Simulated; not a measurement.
Abstraction of Cl: GeH(CH3)Cl2 + SiH2(CH3) → GeH(CH3)Cl + SiH2(CH3)Cl

Species: GeH(CH3)Cl2, singlet; SiH2(CH3), doublet; GeH(CH3)Cl, doublet; SiH2(CH3)Cl ((chlorosilyl)methane), singlet. A radical takes Cl: the energy is the difference in strength between the Ge–Cl bond broken and the Si–Cl bond made.

Shapes, held fixed at every level: PBE0-D4/def2-TZVP. Programs: an electronic-structure code. The zero-point and thermal change to 298 K, harmonic and unscaled (PBE0-D4/def2-TZVP), is +1.7 kJ/mol.

```csv
level,kind,ΔH(298 K) (kJ/mol),less CCSD(T)/def2-TZVPP
HF/def2-TZVPP,Hartree–Fock,-48.1,-2.7
r2SCAN-D4/def2-TZVPP,meta-GGA,-49.4,-4.0
PBE0-D4/def2-TZVPP,global hybrid,-48.8,-3.4
r2SCAN0-D4/def2-TZVPP,global hybrid,-49.5,-4.1
MP2/def2-TZVPP,perturbation theory,-45.4,0.0
CCSD(T)/def2-SVP,coupled cluster or CI,-36.9,+8.5
CCSD/def2-SVP,coupled cluster or CI,-37.4,+8.0
CCSD(T)/def2-TZVPP,coupled cluster or CI,-45.4,0.0
```

The highest level, CCSD(T)/def2-TZVPP, gives ΔH(298 K) = -45.4 kJ/mol; the levels span -49.5 to -36.9. The column of differences is taken from that level and isn't an error. No measured value is set beside it here. Open shells run unrestricted unless RO is named. Relativity is left out for Ge unless named. Correlated rows may include outer-core shells of Ge, which these sets cover unevenly.

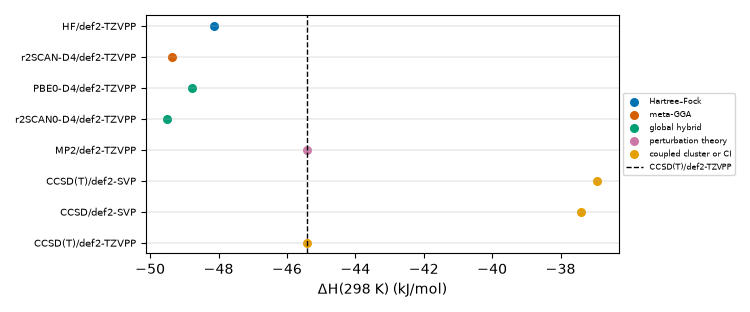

The values of the table, level by level.

Timing: 24 timed runs behind this (inputs of 7 to 8 atoms) took 1.1 s to 2.4 min of wall time each (median 5.8 s), on 2 to 4 threads of AMD EPYC 9R45 (where recorded). For example: CCSD(T)/def2-SVP single point (4 runs), 1.2 to 6 s each; PBE0-D4/def2-TZVP vibrational analysis (4 runs), 40 to 74 s each. Each time covers all that its run computed. Some hosts were shared with other jobs. The program was a development build.
